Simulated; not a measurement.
Single-point calculation of ZrOs

The run: single-point calculation of ZrOs (Pm-3m, 2 atoms in the cell). Method and program: DFT PBEsol, scalar-relativistic, plane waves, PAW, no spin polarisation.

It belongs to a series of runs on one base structure; here: volume 17.103 Å³/atom. Figures and captions count atoms from 1; the log counts them from 0 in places.

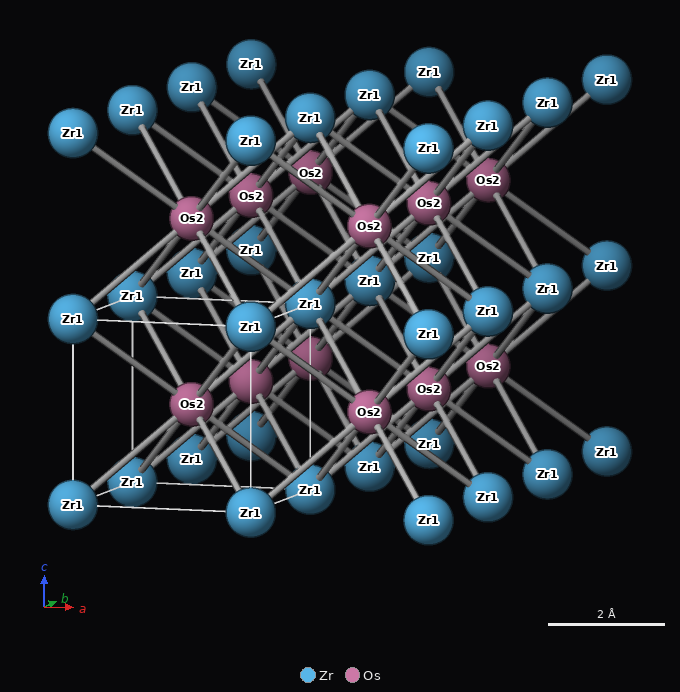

Fig. 1: The input geometry (ball-and-stick view of the cell of the calculation, repeated 2 × 3 × 2, seen slightly off an axis; atoms are numbered from 1 in the order of the input). An atom can appear more than once, as a periodic image.

### The input
```yaml
crystal:
  lattice:
    - [3.2461236565, 0.0, 0.0]
    - [0.0, 3.2461236565, 0.0]
    - [0.0, 0.0, 3.2461236565]
  atoms:
    - { symbol: Zr, position: [0.0, 0.0, 0.0] }
    - { symbol: Os, position: [0.5, 0.5, 0.5] }
basis:
  ecutwfc: 420
  ecutrho_ratio: 4
kpoints:
  mp_grid: { grid: [10, 10, 10] }
hamiltonian:
  xc: pbesol
scf:
  occupations: { method: gaussian, width: 0.05 }
output:
  forces: true
  stress: true
  eigenvalues: true
```

Hardware: 4 threads of AMD EPYC (Zen 5), 32 GiB of memory available, shared host.

Command:
```bash
dft run input.yaml --threads 4 --pin off --max-ram 8192MiB --backend cpu --events-out ev --progress --plain --runs-dir out
```

### What the program printed
```
Engine: dft, x86_64-unknown-linux-gnu
Pseudopotentials: kind: paw
Pseudopotential: Zr, paw, valence charge 12, recommended cutoff 420 eV (normal), Zr.paw
Pseudopotential: Os, paw, valence charge 16, recommended cutoff 420 eV (normal), Os.paw
Functional definition: PBEsol
  exchange = pbesol_x
  correlation = pbesol_c
Crystal: 2 atoms, lattice volume = 34.205 Å³
Basis set: ecut = 420 eV, 691 PW (Γ), exchange–correlation on 48×48×48 points (8 copies of the dense FFT grid, shifted against one another)
Bands: 18, of which v1, the nominal top of the filled ones, is band 14 counted from 1 (13 counted from 0)
Symmetry: 48 space group operations
Space group: Pm-3m (ITA 221), of the structure as read, at distance tolerance 3.2e-5 Å
k-points: 56 of 1000
Non-local potential: Zr, projectors of the file, l = 0: 3, l = 1: 2, l = 2: 2, l = 3: 2
Non-local potential: Os, projectors of the file, l = 0: 3, l = 1: 2, l = 2: 2, l = 3: 1
PAW form: soft (Blöchl's): semilocal exchange-correlation on the pseudo side does not see the compensation charge
PAW frozen core: Zr, regenerated for the run's functional, and the local potential with it (the file was generated under x = pbe(κ = 0.804, μ = 0.2195149727645171), c = pbe(β = 0.06672455060314922))
PAW frozen core: Os, regenerated for the run's functional, and the local potential with it (the file was generated under x = pbe(κ = 0.804, μ = 0.2195149727645171), c = pbe(β = 0.06672455060314922))
PAW one-centre angular grid: Zr, 590 points (default); XC on 64 Gauss nodes
PAW one-centre angular grid: Os, 590 points (default); XC on 64 Gauss nodes
Initial density: superposition of atomic densities (neutral atoms: chi_scale 0, normalization atom), corrected by the library's trained network
Initial wavefunctions: pseudopotential atomic-orbital guess
Functional: x = pbesol(κ = 0.804, μ = 0.12345679012345678), c = pbesol(β = 0.046)
SCF iter   1: F=—  HF=-15380.753855 eV  |F-HF|=—  |Δ(HF+E_count)|=         —  Δρ=2.72e-3  dr2=6.17e-4  ethr=1.77e-3  ⟨swp⟩=4.1  Hψ=4107  notcnv=0
preconditioner: auto → none  [insulator: Δε(μ)=0.193 eV  Ē_g=13.151 eV  σ=0.050 eV  W_gap=0.76  n_scr=6 (ndim 8)  ℏωp=26.9 eV  f_vac=0.000  D(μ)=0.23/eV (n_scr^D=0)  ε∞_Penn≈5.2]
SCF iter   2: F=—  HF=-15380.754557 eV  |F-HF|=—  |Δ(HF+E_count)|=   7.02e-4  Δρ=1.34e-3  dr2=1.30e-4  ethr=2.20e-6  ⟨swp⟩=2.9  Hψ=2182  notcnv=0
SCF iter   3: F=—  HF=-15380.754611 eV  |F-HF|=—  |Δ(HF+E_count)|=   5.44e-5  Δρ=1.40e-4  dr2=2.82e-6  ethr=4.65e-7  ⟨swp⟩=1.0  Hψ=1004  notcnv=0
SCF iter   4: F=—  HF=-15380.754614 eV  |F-HF|=—  |Δ(HF+E_count)|=   2.96e-6  Δρ=1.27e-5  dr2=2.16e-8  ethr=1.01e-8  ⟨swp⟩=2.0  Hψ=1718  notcnv=0
iter 5 did not close the SCF: its close was put off for the readings that it lacked (scf_convergence_deferred on its scf_iter line)
SCF iter   5: F=-15380.754614 eV  HF=-15380.754614 eV  |F-HF|=6.91e-11  |Δ(HF+E_count)|=  1.62e-10  Δρ=2.61e-6  dr2=7.48e-10  ethr=7.71e-11  ⟨swp⟩=2.5  Hψ=1767  notcnv=0
SCF iter   6: F=-15380.754614 eV  HF=-15380.754614 eV  |F-HF|=5.46e-12  |Δ(HF+E_count)|=  1.35e-10  Δρ=3.04e-7  dr2=7.09e-12  ethr=2.67e-12  ⟨swp⟩=1.2  Hψ=3041  notcnv=0
SCF 1 converged in 6 iterations: F = -15380.754614 eV  dr2 = 7.09e-12
  greatest PAW one-centre occupation: 1.000 electrons in one spin orbital (limit 2), on the Os atom at site 1 (counted from 0), in its partial waves of l = 0
```

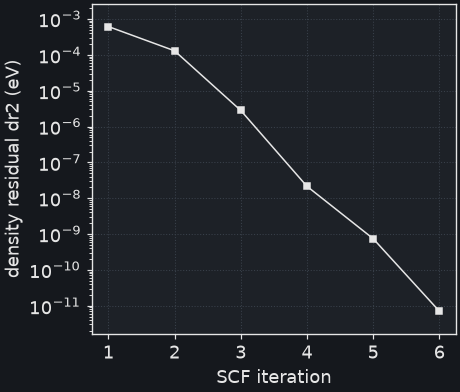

Fig. 2: Convergence of the self-consistent field: density residual dr2 against the SCF iteration. The residual falls at every step.

```
SCF converged after 6 iterations
Free energy (F): -15380.754614 eV
Harris-Foulkes:  -15380.754614 eV  (|F-HF|=5.46e-12)
Internal energy: -15380.754334 eV  (E = F + TS)
E sigma→0 (E₀):  -15380.754474 eV
Entropy (-TS):   -0.000281 eV (-0.140 meV/atom)
Fermi energy:    20.024706 eV
--- Per-component energies (eV) ---
  E_band       = -176.673963
  E_kinetic    = 899.564345
  E_local      = -1522.141279  (includes V_loc(G=0)·N_el)
  E_nonlocal   = 81.878515
  E_hartree    = 566.843237
  E_xc         = -427.171046
  E_vxc        = -476.024509  (∫ρ·V_xc dr)
  E_paw        = -11779.908250  (= ΣΔE_a)
  E_vpaw       = -293.637424  (= ΣTr[D̂ρ^β])
  E_aug_tail   = -0.000048  (compensation charges beyond the density's cutoff)
  E_ewald      = -3200.233462
  E_core_change = 0.413653  (= ΣΔE_core)
  E_smearing   = -0.000281  (= −TS)
  E_closure    = -0.000000  (closes the sum)
  Σ components = -15380.754614   (vs F -15380.754614, Δ=0.00e0)
--- Forces (eV/Å), atoms counted from 1 ---
  atom   1  Zr    -0.00000000    -0.00000000     0.00000000
  atom   2  Os     0.00000000    -0.00000000    -0.00000000
  max |Σ_I F_I| component: 6.78e-29 eV/Å
--- Stress (GPa, compression-positive) ---
       -0.008416       0.000000       0.000000
        0.000000      -0.008416       0.000000
        0.000000       0.000000      -0.008416
  P = ⅓ Tr σ = -0.0084 GPa (-0.084 kbar)
--- Band table (eV; the first three rows and the last of 56) ---
  k-point 0: bands = ["-65.8559", "-28.5003", "-25.2550", "-25.2550", "-25.2550", "-6.3868", "-6.3868", "-6.3868", "12.0174", "14.7577", "14.7577", "18.4588", "18.4588", "18.4588", "22.2482", "22.2482", "25.3979", "25.3979"]
  k-point 1: bands = ["-65.8557", "-28.4987", "-25.2595", "-25.2540", "-25.2540", "-6.4433", "-6.3855", "-6.3855", "12.2416", "14.8612", "14.9376", "18.4327", "18.4327", "18.5280", "21.9546", "22.3466", "24.5360", "24.5360"]
  k-point 2: bands = ["-65.8551", "-28.4946", "-25.2711", "-25.2516", "-25.2516", "-6.5885", "-6.3821", "-6.3821", "12.8786", "15.1638", "15.4184", "18.3793", "18.3793", "18.7226", "21.1951", "22.5406", "23.2114", "23.2114"]
  k-point 55: bands = ["-65.8485", "-28.3699", "-25.3234", "-25.3234", "-25.3234", "-6.8182", "-6.8182", "-6.8182", "17.1641", "17.1641", "17.1641", "17.8910", "17.8910", "17.8910", "20.6895", "20.6895", "24.0506", "25.4549"]
```

### Results in brief

```csv
quantity,value
outcome,converged
space group (tolerance 0.01 Å),Pm-3m (221)
electrons treated,28
free energy,−15380.7546 eV
Fermi energy,20.025 eV
gap on the k-point mesh,none (metallic)
pressure,−0.01 GPa
largest force (length of the vector),under 0.001 eV/Å
peak memory,0.41 GiB
```

Spin–orbit coupling is left out, which matters for Os.

Cost: the PBEsol single point behind this (2 atoms in its input) needed 0.37 s on 4 threads of AMD EPYC 9R45 (Zen 5). The machine was shared with other jobs. The program was a development build.
